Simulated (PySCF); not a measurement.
# C3H11ClGeOS4Si3: NMR shielding calculation

- system: C3H11ClGeOS4Si3, SMILES C=C[Si@H]1[S][GeH2][S][Si@H](Cl)S[Si@H](OC)S1
- method: GIAO LC-wPBE/6-31G* NMR shielding, non-relativistic, gas phase (PySCF 2.14.0)

The geometry comes from this level: GFN2-xTB. Figures and captions count atoms from 1; the log counts them from 0 in places.

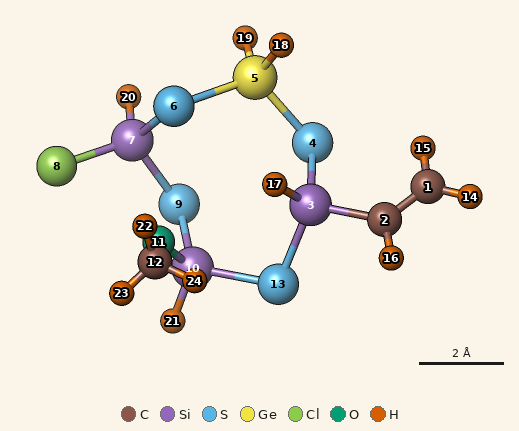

**Figure 1.** The structure as given in the input (ball-and-stick view, seen at a tilt; atoms are numbered from 1 in the order of the input). Sticks mark near contacts.

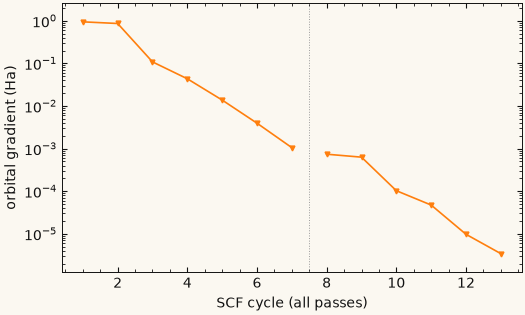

**Figure 2.** Convergence of the self-consistent field: orbital gradient against the SCF cycle. The dotted line marks the change from a coarse to the final integration grid. The first 7 cycles use a coarse grid, the final grid takes over at cycle 8, and the field converges after 13 cycles in all.

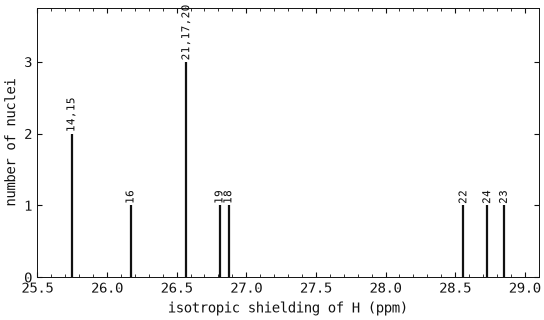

**Figure 3.** Isotropic shieldings of the hydrogen nuclei in this fixed geometry, labelled by atom number; shielding grows to the right, so chemical shift grows to the left. The least shielded is H14 (25.7 ppm), the most shielded H23 (28.9 ppm).

The input and output of the run follow.

The input
```
{"job": {"xc": "LC-wPBE", "basis": "6-31G*", "kind": "nmr", "pop": false}, "charge": 0, "multiplicity": 1}
C      3.822246    -2.123777     0.728806
C      2.520438    -2.361402     0.764183
Si     1.201165    -1.092433     0.366345
S      2.130904     0.535440    -0.734251
Ge     1.538069     2.305099     0.438749
S     -0.589347     2.428082     1.084606
Si    -1.600419     2.663197    -0.806769
Cl    -3.545535     2.848335    -0.399018
S     -1.179467     1.111815    -2.241113
Si    -1.786293    -0.689708    -1.260222
O     -2.381546    -0.106732     0.121275
C     -2.852567    -0.802108     1.245193
S     -0.247603    -2.136891    -0.845300
H      4.552941    -2.882939     0.959000
H      4.211520    -1.156087     0.455975
H      2.167756    -3.348863     1.028518
H      0.529069    -0.551631     1.547334
H      2.289155     2.359555     1.759187
H      1.918034     3.504581    -0.405642
H     -1.068267     3.833630    -1.478056
H     -2.714614    -1.401727    -2.111247
H     -2.761177    -0.136226     2.103012
H     -3.899099    -1.071063     1.097839
H     -2.267096    -1.708386     1.411940
```

The first line tells a small driver script what to run in PySCF; the rest is the geometry in Å.

Command:
```bash
OMP_NUM_THREADS=1 python <driver script> task.json out
```

Log
```
coarse grid: 106144 points
cycle   1  E = -5192.9511783269  dE =  1.447e+00  |g| = 9.418e-01  |ddm| = 4.938e+00
cycle   2  E = -5193.0463270960  dE = -9.515e-02  |g| = 8.610e-01  |ddm| = 1.763e+00
cycle   3  E = -5193.1723996430  dE = -1.261e-01  |g| = 1.082e-01  |ddm| = 7.229e-01
cycle   4  E = -5193.1750650592  dE = -2.665e-03  |g| = 4.343e-02  |ddm| = 1.655e-01
cycle   5  E = -5193.1756636241  dE = -5.986e-04  |g| = 1.376e-02  |ddm| = 7.178e-02
cycle   6  E = -5193.1757093980  dE = -4.577e-05  |g| = 3.942e-03  |ddm| = 1.782e-02
cycle   7  E = -5193.1757144615  dE = -5.064e-06  |g| = 1.051e-03  |ddm| = 8.964e-03
final grid: 211472 points
cycle   8  E = -5193.1763223428  dE = -6.398e-07  |g| = 7.376e-04  |ddm| = 3.568e-03
cycle   9  E = -5193.1763224896  dE = -1.469e-07  |g| = 6.288e-04  |ddm| = 1.516e-03
cycle  10  E = -5193.1763225433  dE = -5.363e-08  |g| = 1.027e-04  |ddm| = 4.796e-04
cycle  11  E = -5193.1763225516  dE = -8.328e-09  |g| = 4.728e-05  |ddm| = 3.637e-04
cycle  12  E = -5193.1763225534  dE = -1.774e-09  |g| = 9.732e-06  |ddm| = 2.176e-04
cycle  13  E = -5193.1763225534  dE = -2.819e-11  |g| = 3.423e-06  |ddm| = 1.708e-05
converged SCF energy = -5193.1763225534

GIAO shielding tensors (ppm)
atom      isotropic    diamagn.    paramagn.     s11        s22        s33       span
  0 C       60.577     255.311    -194.734    -59.880     54.731    186.882    246.762
  1 C       74.585     258.587    -184.003    -28.371     69.371    182.755    211.126
  2 Si     397.362     884.656    -487.294    320.171    428.480    443.436    123.265
  3 S      783.971    1062.449    -278.478    724.064    777.405    850.443    126.378
  4 Ge    1561.290    2761.352   -1200.062   1405.502   1616.163   1662.206    256.704
  5 S      721.380    1061.616    -340.236    625.979    744.275    793.886    167.908
  6 Si     378.873     878.513    -499.641    332.541    386.073    418.003     85.462
  7 Cl     918.724    1147.622    -228.898    813.813    941.778   1000.580    186.767
  8 S      677.050    1062.308    -385.258    600.049    632.169    798.933    198.884
  9 Si     390.942     883.438    -492.496    346.546    388.105    438.175     91.628
 10 O      301.776     397.611     -95.836    249.437    316.408    339.481     90.044
 11 C      151.645     245.022     -93.377    124.971    132.027    197.937     72.966
 12 S      733.797    1062.555    -328.759    686.067    719.352    795.971    109.904
 13 H       25.726      26.402      -0.675     22.993     24.875     29.310      6.317
 14 H       25.764      32.796      -7.032     21.784     23.261     32.247     10.463
 15 H       26.169      28.852      -2.683     24.043     24.711     29.754      5.711
 16 H       26.558      36.811     -10.253     24.651     26.693     28.330      3.679
 17 H       26.873      29.809      -2.936     18.822     21.934     39.862     21.041
 18 H       26.808      29.182      -2.374     19.364     21.579     39.481     20.117
 19 H       26.607      29.101      -2.494     22.286     24.696     32.840     10.554
 20 H       26.543      29.978      -3.435     21.742     24.080     33.807     12.065
 21 H       28.560      30.780      -2.220     23.765     27.395     34.520     10.756
 22 H       28.851      28.496       0.355     23.921     25.776     36.857     12.936
 23 H       28.731      31.206      -2.475     23.223     28.351     34.618     11.395
```

Summary

```csv
quantity,value
outcome,converged
total energy,−5193.176323 hartree
HOMO,−9.78 eV
LUMO,1.33 eV
dipole moment,2.98 D
"isotropic shielding, C",60.6 to 151.6 ppm
"isotropic shielding, Si",378.9 to 397.4 ppm
"isotropic shielding, S",677.1 to 784.0 ppm
"isotropic shielding, Ge",1561.3 ppm
"isotropic shielding, Cl",918.7 ppm
hardware,"1 CPU thread, shared host"
wall time,3.3 min
peak memory,1.6 GiB
```

Remarks

Spin–orbit coupling is left out, which matters for the heavy atoms.

Hardware: one thread of Intel Xeon Platinum 8488C. The machine was shared with other jobs.
